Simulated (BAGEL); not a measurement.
# RI-MP2/def2-SVP (density fitting with qzvpp-jkfit) run of Ge2H6 (Ge(GeH3)H3)

Aim: the energy change on altering one bond length of Ge2H6 (Ge(GeH3)H3) at RI-MP2/def2-SVP (density fitting with qzvpp-jkfit), from 2 runs. 

The calculation is run with BAGEL 1.2.2.

## (1) The structure to begin with

Ge2H6 has 8 atoms, charge 0, and is taken as a singlet. SMILES: `[H][Ge]([H])([H])[GeH3]`. Geometry: a GFN2-xTB relaxation, a rough one for these elements and not checked as a minimum.

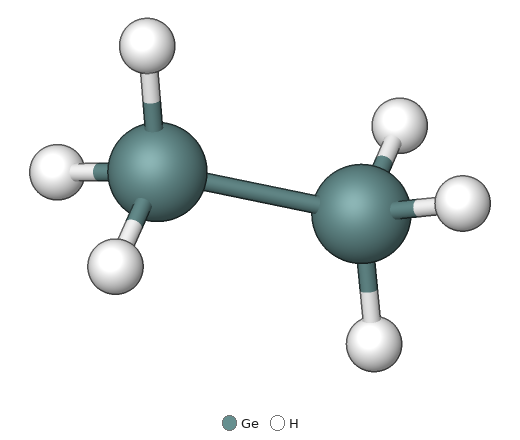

The structure, seen from a chosen angle (germanium teal, hydrogen white).

## (2) A single-point energy at RI-MP2/def2-SVP (density fitting with qzvpp-jkfit)

mp2.json reads:

```json
{ "bagel" : [

{
  "title" : "molecule",
  "basis" : "svp",
  "df_basis" : "qzvpp-jkfit",
  "angstrom" : "true",
  "geometry" : [
    { "atom" : "Ge", "xyz" : [   -0.003060,    0.007410,   -1.181420 ] },
    { "atom" : "Ge", "xyz" : [    0.002720,   -0.006290,    1.181150 ] },
    { "atom" : "H", "xyz" : [    0.802050,    1.112210,    1.775620 ] },
    { "atom" : "H", "xyz" : [    0.577430,   -1.264360,    1.754610 ] },
    { "atom" : "H", "xyz" : [   -1.366140,    0.120300,    1.775810 ] },
    { "atom" : "H", "xyz" : [    1.373270,   -0.009620,   -1.772570 ] },
    { "atom" : "H", "xyz" : [   -0.675890,    1.213330,   -1.760140 ] },
    { "atom" : "H", "xyz" : [   -0.710380,   -1.172980,   -1.773050 ] }
  ]
},
{ "title" : "hf" },
{ "title" : "mp2", "ncore" : 18 }

]}
```

Started as:

```
$ BAGEL_NUM_THREADS=1 BAGEL mp2.json > mp2.out
```

The program printed:

```text
* using 1 threads per process

  ===============================================================
  ===============================================================

  *** Geometry ***

  { "atom" : "Ge", "xyz" : [     -0.005783,      0.014003,     -2.232560 ] },
  { "atom" : "Ge", "xyz" : [      0.005140,     -0.011886,      2.232050 ] },
  { "atom" : "H", "xyz" : [      1.515655,      2.101772,      3.355436 ] },
  { "atom" : "H", "xyz" : [      1.091185,     -2.389294,      3.315732 ] },
  { "atom" : "H", "xyz" : [     -2.581630,      0.227334,      3.355795 ] },
  { "atom" : "H", "xyz" : [      2.595104,     -0.018179,     -3.349672 ] },
  { "atom" : "H", "xyz" : [     -1.277247,      2.292861,     -3.326183 ] },
  { "atom" : "H", "xyz" : [     -1.342424,     -2.216611,     -3.350579 ] },

  Number of auxiliary basis functions:      640

  Since a DF basis is specified, we compute 2- and 3-index integrals:
    o Being stored without compression. Storage requirement is 0.045 GB

  Number of basis functions:       94
  Number of electrons      :       70

    * METHOD: MOLECULE                             0.39

  *** RHF ***

  === Nuclear Repulsion ===
   330.9218125690

      * DIIS with orbital gradients will be used.

  === RHF iteration (svp) ===
      0      -4153.64438887          0.00582546           0.18
      1      -4153.67974442          0.00177507           0.18
      2      -4153.68278187          0.00065240           0.17
      3      -4153.68298529          0.00009009           0.18
      4      -4153.68299453          0.00002101           0.18
      5      -4153.68299521          0.00000315           0.18
      6      -4153.68299522          0.00000064           0.18
      7      -4153.68299523          0.00000006           0.19
      8      -4153.68299523          0.00000002           0.19
      9      -4153.68299523          0.00000001           0.19
    * SCF iteration converged.

    * Permanent dipole moment:
           (    0.000214,    -0.000877,     0.000659) a.u.

    * METHOD: HF                                   2.13

  *** RHF ***

  === Nuclear Repulsion ===
   330.9218125690

      * DIIS with orbital gradients will be used.

  === RHF iteration (svp) ===
      0      -4153.68299523          0.00000000           0.19
    * SCF iteration converged.

    * Permanent dipole moment:
           (    0.000214,    -0.000877,     0.000659) a.u.

  === DF-MP2 calculation ===

    * freezing 18 orbitals
    * 3-index integral transformation done
    * assembly done

      MP2 correlation energy:   -0.4820826444      0.09

      MP2 total energy:       -4154.1650778702

    * METHOD: MP2                                  0.48

  ===============================================================
```

Run time: 3.3 s. Hardware: 1 thread of Arm Neoverse V2, shared host; peak memory 0.18 GiB.

## (3) The distorted shape at the same level

calc.json reads:

```json
{ "bagel": [

{
  "title": "molecule",
  "basis": "svp",
  "df_basis": "qzvpp-jkfit",
  "angstrom": true,
  "geometry": [
    { "atom": "Ge", "xyz": [    1.639596,   -0.144500,   -1.895023 ] },
    { "atom": "Ge", "xyz": [    1.645376,   -0.158200,    0.467547 ] },
    { "atom": "H", "xyz": [    2.444706,    0.960300,    1.062017 ] },
    { "atom": "H", "xyz": [    2.220086,   -1.416270,    1.041007 ] },
    { "atom": "H", "xyz": [   -1.366140,    0.120300,    1.775810 ] },
    { "atom": "H", "xyz": [    3.015926,   -0.161530,   -2.486173 ] },
    { "atom": "H", "xyz": [    0.966766,    1.061420,   -2.473743 ] },
    { "atom": "H", "xyz": [    0.932276,   -1.324890,   -2.486653 ] }
  ]
},
{ "title": "hf" },
{ "title": "mp2", "ncore": 18 }

]}
```

Started as:

```
$ BAGEL_NUM_THREADS=1 BAGEL calc.json > calc.out
```

The program printed:

```text
* using 1 threads per process

  ===============================================================
  ===============================================================

  *** Geometry ***

  { "atom" : "Ge", "xyz" : [      3.098387,     -0.273065,     -3.581074 ] },
  { "atom" : "Ge", "xyz" : [      3.109310,     -0.298955,      0.883536 ] },
  { "atom" : "H", "xyz" : [      4.619825,      1.814704,      2.006921 ] },
  { "atom" : "H", "xyz" : [      4.195355,     -2.676362,      1.967218 ] },
  { "atom" : "H", "xyz" : [     -2.581630,      0.227334,      3.355795 ] },
  { "atom" : "H", "xyz" : [      5.699274,     -0.305247,     -4.698186 ] },
  { "atom" : "H", "xyz" : [      1.826923,      2.005793,     -4.674697 ] },
  { "atom" : "H", "xyz" : [      1.761746,     -2.503679,     -4.699093 ] },

  Number of auxiliary basis functions:      640

  Since a DF basis is specified, we compute 2- and 3-index integrals:
    o Being stored without compression. Storage requirement is 0.045 GB

  Number of basis functions:       94
  Number of electrons      :       70

    * METHOD: MOLECULE                             0.39

  *** RHF ***

  === Nuclear Repulsion ===
   322.8462138916

      * DIIS with orbital gradients will be used.

  === RHF iteration (svp) ===
      0      -4153.44533927          0.00671343           0.18
      1      -4153.49236484          0.00313451           0.17
      2      -4153.50163738          0.00128451           0.17
      3      -4153.50301322          0.00026373           0.17
      4      -4153.50307294          0.00005296           0.17
      5      -4153.50307749          0.00001053           0.17
      6      -4153.50307766          0.00000430           0.17
      7      -4153.50307768          0.00000131           0.17
      8      -4153.50307768          0.00000044           0.17
      9      -4153.50307768          0.00000012           0.18
     10      -4153.50307768          0.00000004           0.17
     11      -4153.50307768          0.00000001           0.18
     12      -4153.50307768          0.00000000           0.18
    * SCF iteration converged.

    * Permanent dipole moment:
           (   -1.391280,     0.124794,     0.803375) a.u.

    * METHOD: HF                                   2.57

  *** RHF ***

  === Nuclear Repulsion ===
   322.8462138916

      * DIIS with orbital gradients will be used.

  === RHF iteration (svp) ===
      0      -4153.50307768          0.00000000           0.18
    * SCF iteration converged.

    * Permanent dipole moment:
           (   -1.391280,     0.124794,     0.803375) a.u.

  === DF-MP2 calculation ===

    * freezing 18 orbitals
    * 3-index integral transformation done
    * assembly done

      MP2 correlation energy:   -0.4992482021      0.09

      MP2 total energy:       -4154.0023258865

    * METHOD: MP2                                  0.45

  ===============================================================
```

Wall time 3.6 s (1 thread of Arm Neoverse V2, shared host); peak memory 0.18 GiB.

## (4) Summary of results

At RI-MP2/def2-SVP (density fitting with qzvpp-jkfit), 18 core orbitals frozen:

```
                                                          quantity           value
                                         first shape: total energy  -4154.16508 Eh
         first shape: correlation energy (18 core orbitals frozen)      -482.1 mEh
                                     distorted shape: total energy  -4154.00233 Eh
     distorted shape: correlation energy (18 core orbitals frozen)      -499.2 mEh
energy change with the Ge2–H5 bond stretched from 1.498 to 3.295 Å        4.429 eV
```

In words: One bond (distorted shape) is far stretched, which a spin-restricted single reference describes badly; perturbation theory on it can break down and give far too much correlation. With the Ge2–H5 bond stretched from 1.498 to 3.295 Å the energy rises by 4.43 eV (102 kcal/mol). The first shape isn't relaxed at this level, so the change isn't measured from a minimum. A restricted reference can't describe the breaking bond well at this length.
